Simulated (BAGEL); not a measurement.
# doublet CF3 at 4 levels

We compute a comparison of 4 runs (UHF/STO-3G, UHF/3-21G, ROHF/6-31G*, ROHF/cc-pVTZ) of doublet CF3. 

The calculation is run with BAGEL 1.2.2.

### Step 1. The structure to begin with

CF3: 4 atoms, total charge 0, spin state doublet. SMILES of the parent species: `F[C-](F)F`. The shape is that of a PBE0-D4/def2-TZVPD optimisation. That shape belongs to the parent species and isn't relaxed for this state.

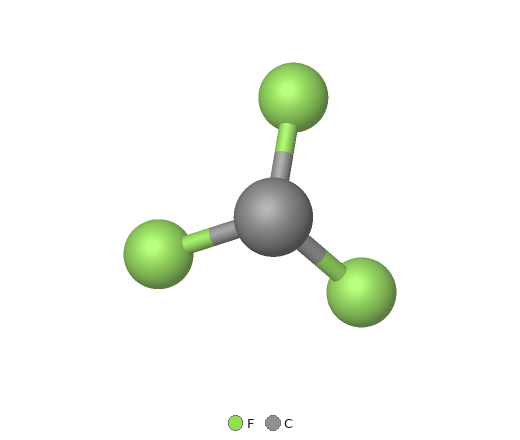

The structure, seen from a chosen angle (fluorine green, carbon grey).

### Step 2. A single-point energy at UHF/STO-3G (density fitting with qzvpp-jkfit) (run 1)

calc.json reads:

```json
{ "bagel" : [

{
  "title" : "molecule",
  "basis" : "sto-3g",
  "df_basis" : "qzvpp-jkfit",
  "angstrom" : "true",
  "geometry" : [
    { "atom" : "F", "xyz" : [   -1.222100,    0.038800,    0.331900 ] },
    { "atom" : "C", "xyz" : [   -0.066700,   -0.100500,   -0.481500 ] },
    { "atom" : "F", "xyz" : [    0.670200,   -1.034400,    0.293700 ] },
    { "atom" : "F", "xyz" : [    0.618700,    1.096100,   -0.144200 ] }
  ]
},
{
  "title" : "uhf",
  "nopen" : 1
},
{
  "title" : "print",
  "file" : "orbitals.molden",
  "orbitals" : "true"
}

]}
```

Command:

```sh
$ BAGEL_NUM_THREADS=1 BAGEL calc.json > calc.out
```

The log of the run:

```text
* using 1 threads per process

  ===============================================================
  ===============================================================

  *** Geometry ***

  { "atom" : "F", "xyz" : [     -2.309434,      0.073321,      0.627200 ] },
  { "atom" : "C", "xyz" : [     -0.126045,     -0.189917,     -0.909903 ] },
  { "atom" : "F", "xyz" : [      1.266494,     -1.954733,      0.555013 ] },
  { "atom" : "F", "xyz" : [      1.169174,      2.071329,     -0.272499 ] },

  Number of auxiliary basis functions:      306

  Since a DF basis is specified, we compute 2- and 3-index integrals:
    o Being stored without compression. Storage requirement is 0.001 GB

  Number of basis functions:       20
  Number of electrons      :       33

    * METHOD: MOLECULE                             0.05

  *** Open-shell HF ***

  === Nuclear Repulsion ===
   119.4832275984

      * DIIS with orbital gradients will be used.

  === UHF iteration (sto-3g) ===
      0       -331.24691997          0.07767427           0.01
      1       -331.41383909          0.03096293           0.01
      2       -331.43814910          0.01145036           0.01
      3       -331.44193964          0.00263365           0.01
      4       -331.44293172          0.00053541           0.01
      5       -331.44302111          0.00023035           0.01
      6       -331.44303937          0.00009724           0.01
      7       -331.44305162          0.00003209           0.01
      8       -331.44305323          0.00001442           0.01
      9       -331.44305376          0.00000314           0.01
     10       -331.44305383          0.00000067           0.01
     11       -331.44305383          0.00000044           0.01
     12       -331.44305383          0.00000016           0.01
     13       -331.44305383          0.00000005           0.01
     14       -331.44305383          0.00000001           0.01
    * SCF iteration converged.

    * S^2 (UHF) is 0.7598

    * Permanent dipole moment:
           (    0.055805,     0.084002,     0.403062) a.u.

    * METHOD: UHF                                  0.12

    * METHOD: PRINT                                0.00

  ===============================================================
```

Run time: 0.3 s. Hardware: 1 thread of Arm Neoverse V2, shared host.

### Step 3. The energy at UHF/3-21G (density fitting with qzvpp-jkfit) (run 2)

input.json reads:

```json
{ "bagel" : [

{
  "title" : "molecule",
  "basis" : "3-21g",
  "df_basis" : "qzvpp-jkfit",
  "angstrom" : true,
  "geometry" : [
    { "atom" : "F", "xyz" : [   -1.222100,    0.038800,    0.331900 ] },
    { "atom" : "C", "xyz" : [   -0.066700,   -0.100500,   -0.481500 ] },
    { "atom" : "F", "xyz" : [    0.670200,   -1.034400,    0.293700 ] },
    { "atom" : "F", "xyz" : [    0.618700,    1.096100,   -0.144200 ] }
  ]
},
{ "title" : "uhf", "nopen" : 1 },
{ "title" : "print", "file" : "orbitals.molden", "orbitals" : true }

]}
```

Command:

```sh
$ BAGEL_NUM_THREADS=1 BAGEL input.json > input.out
```

The log of the run:

```text
* using 1 threads per process

  ===============================================================
  ===============================================================

  *** Geometry ***

  { "atom" : "F", "xyz" : [     -2.309434,      0.073321,      0.627200 ] },
  { "atom" : "C", "xyz" : [     -0.126045,     -0.189917,     -0.909903 ] },
  { "atom" : "F", "xyz" : [      1.266494,     -1.954733,      0.555013 ] },
  { "atom" : "F", "xyz" : [      1.169174,      2.071329,     -0.272499 ] },

  Number of auxiliary basis functions:      306

  Since a DF basis is specified, we compute 2- and 3-index integrals:
    o Being stored without compression. Storage requirement is 0.003 GB

  Number of basis functions:       36
  Number of electrons      :       33

    * METHOD: MOLECULE                             0.05

  *** Open-shell HF ***

  === Nuclear Repulsion ===
   119.4832275984

      * DIIS with orbital gradients will be used.

  === UHF iteration (3-21g) ===
      0       -334.01771692          0.09309025           0.02
      1       -334.16736473          0.06624755           0.02
      2       -334.22811485          0.04200403           0.02
      3       -334.26511072          0.00233480           0.02
      4       -334.26588888          0.00080007           0.02
      5       -334.26601703          0.00016526           0.01
      6       -334.26604021          0.00008767           0.01
      7       -334.26605209          0.00003974           0.01
      8       -334.26605500          0.00001782           0.01
      9       -334.26605550          0.00000532           0.02
     10       -334.26605551          0.00000149           0.02
     11       -334.26605552          0.00000060           0.02
     12       -334.26605552          0.00000031           0.02
     13       -334.26605552          0.00000015           0.02
     14       -334.26605552          0.00000007           0.02
     15       -334.26605552          0.00000002           0.02
     16       -334.26605552          0.00000001           0.02
    * SCF iteration converged.

    * S^2 (UHF) is 0.7566

    * Permanent dipole moment:
           (    0.112075,     0.168710,     0.809329) a.u.

    * METHOD: UHF                                  0.29

    * METHOD: PRINT                                0.00

  ===============================================================
```

It took 0.46 s on 1 thread of Arm Neoverse V2, shared host.

Run 3 isn't shown in full; the table further down has it.

### Step 4. A single-point energy at ROHF/cc-pVTZ (density fitting with qzvpp-jkfit) (run 4)

input.json reads:

```json
{ "bagel": [

{
  "title": "molecule",
  "basis": "cc-pvtz.json",
  "df_basis": "qzvpp-jkfit",
  "angstrom": true,
  "geometry": [
    { "atom": "F", "xyz": [      -1.222100,       0.038800,       0.331900 ] },
    { "atom": "C", "xyz": [      -0.066700,      -0.100500,      -0.481500 ] },
    { "atom": "F", "xyz": [       0.670200,      -1.034400,       0.293700 ] },
    { "atom": "F", "xyz": [       0.618700,       1.096100,      -0.144200 ] }
  ]
},

{
  "title": "rohf",
  "nopen": 1
},

{
  "title": "print",
  "file": "orbitals.molden",
  "orbitals": true
}

]}
```

The basis set cc-pVTZ is read from a file made from the Basis Set Exchange's data (not shown).

Command:

```sh
$ BAGEL_NUM_THREADS=1 BAGEL input.json > input.out
```

The log of the run:

```text
* using 1 threads per process

  ===============================================================
  ===============================================================

  *** Geometry ***

  { "atom" : "F", "xyz" : [     -2.309434,      0.073321,      0.627200 ] },
  { "atom" : "C", "xyz" : [     -0.126045,     -0.189917,     -0.909903 ] },
  { "atom" : "F", "xyz" : [      1.266494,     -1.954733,      0.555013 ] },
  { "atom" : "F", "xyz" : [      1.169174,      2.071329,     -0.272499 ] },

  Number of auxiliary basis functions:      306

  Since a DF basis is specified, we compute 2- and 3-index integrals:
    o Being stored without compression. Storage requirement is 0.035 GB

  Number of basis functions:      120
  Number of electrons      :       33

    * METHOD: MOLECULE                             0.11

  *** Open-shell HF ***

  === Nuclear Repulsion ===
   119.4832275984

      * DIIS with orbital gradients will be used.

  === ROHF iteration (cc-pvtz.json) ===
      0       -335.74036874          0.05048993           0.07
      1       -335.93242799          0.04424153           0.08
      2       -336.06562277          0.02998087           0.08
      3       -336.19536611          0.00174285           0.07
      4       -336.19683676          0.00069138           0.08
      5       -336.19732354          0.00026747           0.07
      6       -336.19743039          0.00006657           0.08
      7       -336.19748145          0.00001890           0.07
      8       -336.19748899          0.00000547           0.07
      9       -336.19749054          0.00000169           0.08
     10       -336.19749105          0.00000063           0.08
     11       -336.19749109          0.00000017           0.07
     12       -336.19749111          0.00000008           0.08
     13       -336.19749111          0.00000002           0.08
     14       -336.19749112          0.00000001           0.08
    * SCF iteration converged.

    * S^2 (ROHF) is 0.7500

    * Permanent dipole moment:
           (    0.099881,     0.150285,     0.721601) a.u.

    * METHOD: ROHF                                 1.21

    * METHOD: PRINT                                0.03

  ===============================================================
```

Run time: 1.5 s. Hardware: 1 thread of Arm Neoverse V2, shared host; peak memory 0.1 GiB.

### Step 5. All runs side by side

| run | level | energy (Eh) | dipole moment (D) | ⟨S²⟩ | wall time |
| --- | --- | --- | --- | --- | --- |
| 1 | UHF/STO-3G (density fitting with qzvpp-jkfit) | -331.443054 | 1.06 | 0.760 | 0.3 s |
| 2 | UHF/3-21G (density fitting with qzvpp-jkfit) | -334.266056 | 2.12 | 0.757 | 0.46 s |
| 3 | ROHF/6-31G* (density fitting with qzvpp-jkfit, spherical functions) | -336.063270 | 1.94 | 0.750 | 0.6 s |
| 4 | ROHF/cc-pVTZ (density fitting with qzvpp-jkfit) | -336.197491 | 1.89 | 0.750 | 1.5 s |

### Step 6. Outcome

```
            quantity          value
 run 4: total energy  -336.19749 Eh
run 4: dipole moment         1.89 D
         run 4: ⟨S²⟩          0.750
```

The dipole moment (its size) runs from 1.06 D (UHF/STO-3G) to 2.12 D (UHF/3-21G). In run 1 the basis is minimal, so the values are rough. All runs together took 2.9 s, the longest 1.5 s.
